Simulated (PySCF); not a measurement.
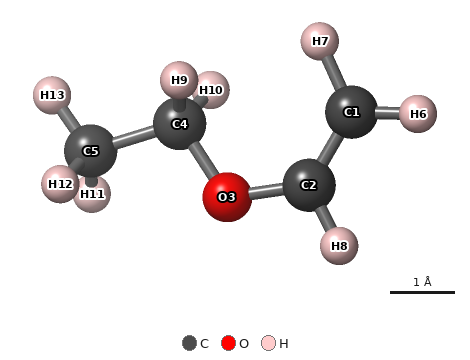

Fig. 1: The structure as given in the input (ball-and-stick view, seen at a tilt; atoms are numbered from 1 in the order of the input). Bond lengths as drawn: C–C 1.33 to 1.51 Å, C–H 1.08 to 1.24 Å and C–O 1.34 to 1.42 Å.

## Run report: C4H8O, single-point calculation

The run: single-point calculation of C4H8O. Method and program: B3LYP/6-31G*, RKS (PySCF 2.14.0).

A bond length was changed on purpose from its optimised value.

What the program printed:
```
converged SCF energy = -232.415937868694
Final energy -232.41593786869376
```

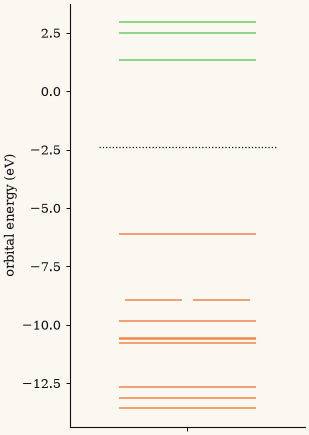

Fig. 2: Orbital energies near the frontier; the dotted line parts filled from empty levels, and levels within 0.02 eV of each other stand side by side. Highest filled −6.09 eV, lowest empty 1.33 eV, 7.42 eV apart.

The run was set up as follows.

Input file (run.py):
```python
from pyscf import gto, dft

molecule = gto.M(
    atom='''
C       -1.498648      -0.172932       1.689835
C       -0.825748      -1.156732       1.098935
O        0.064952      -1.068932       0.097435
C        0.334252       0.226368      -0.404665
C        1.350552       0.100868      -1.508465
H       -2.182848      -0.421032       2.488935
H       -1.385600       1.024600       1.375300
H       -0.949548      -2.191732       1.400335
H       -0.598348       0.673268      -0.772165
H        0.708252       0.859868       0.409635
H        2.275752      -0.340932      -1.134065
H        0.970052      -0.528432      -2.315065
H        1.580352       1.086268      -1.918865
''',
    charge=0,
    verbose=3,
    basis='6-31g*',
    max_memory=1860,
    spin=0,
)

ks = dft.RKS(molecule, xc='b3lyp')
ks.grids.level = 5
ks.conv_tol = 1e-10
ks.kernel()
if not ks.converged:
    ks = ks.newton().run(ks.mo_coeff, ks.mo_occ)

e_final = ks.e_tot
print('Final energy', e_final)
```

Launch command:
```bash
OMP_NUM_THREADS=1 python run.py
```

Summary:

- outcome: converged
- total energy: −232.415938 hartree
- basis functions: 86
- HOMO: −6.09 eV
- LUMO: 1.33 eV
- dipole moment: 0.85 D
- hardware: 1 thread of Intel Xeon @ 2.70GHz, 189 GiB of memory available, shared host
- wall time: 38 s
- peak memory: 0.44 GiB
